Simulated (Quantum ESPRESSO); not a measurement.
# Bands of PtS₂ along high-symmetry lines

A single layer of PtS₂ with a hexagonal cell, 2.5 Å from its lowest to its highest nuclei; a = 3.574 Å in the plane. The plot shows bands taken from a PBE calculation by Quantum ESPRESSO (a plane-wave cutoff of 1034 eV). Dots are the computed points. Zero is the top of the valence band.

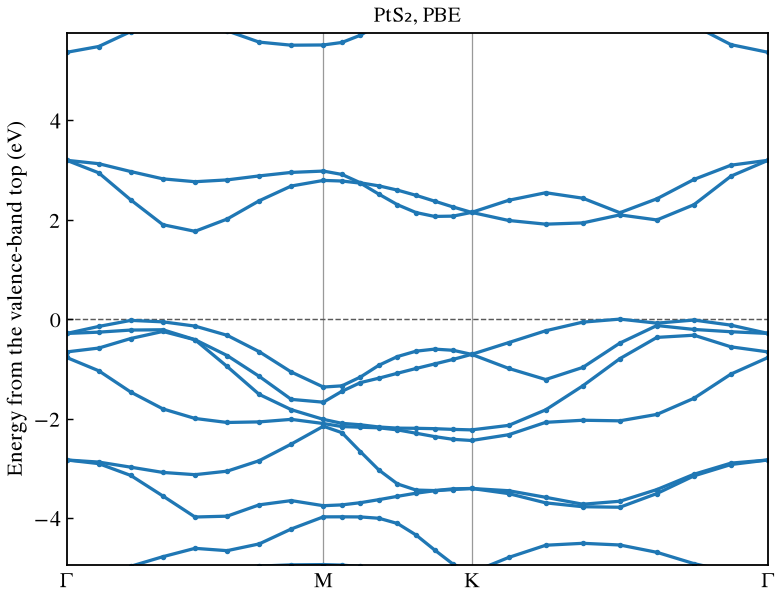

Along this path the valence-band top lies between K and Γ (about 50 % of the way from K) and the conduction-band bottom between Γ and M (about 50 % of the way from Γ). That makes an indirect gap of 1.77 eV. Vertical transitions start at 1.91 eV, between Γ and M (about 50 % of the way from Γ). PBE as a rule gives too small a gap, so the measured one is probably larger. Spin–orbit coupling is left out.

Wall times in the study that this comes from, which may hold more runs than are used here (Quantum ESPRESSO's pw.x, PBE, PtS2, 3 atoms, cutoff 76 Ry), all on 16 MPI ranks of AMD EPYC 7R43 (Zen 3), shared host:

| run | k-mesh | wall time |
| --- | --- | --- |
| SCF | 12×12×1 | 5.4 min |
| bands at fixed density | – | 3 min |

Each time is that of one step. Some steps read the files of earlier runs, which need not all be listed here.

[This study's Quantum ESPRESSO runs used version 7.5.]
